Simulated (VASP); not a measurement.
# Ta(100), layer by layer

A slab of 7 layers with Ta(100) faces, not relaxed. Calculated in VASP with the LDA functional (a plane-wave cutoff of 300 eV and 12 × 12 × 1 k-points). The map gives each layer's density of states an atom. Energies come in steps of 0.2 eV.

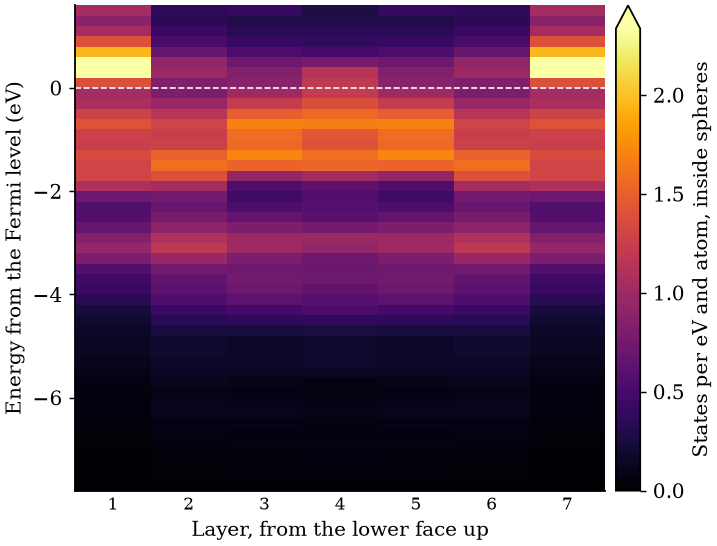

On average between 0 and 1 eV the outermost layers have 1.9 states per eV and atom, the middle layer 0.79. Spin–orbit coupling is left out.

Cost of the run (VASP, SCF, bands and DOS, LDA, Ta, 7 atoms, k-mesh 12×12×1, cutoff 300 eV): 77 s of wall time on 2 MPI ranks of Intel Xeon 6975P-C (Granite Rapids), shared host.
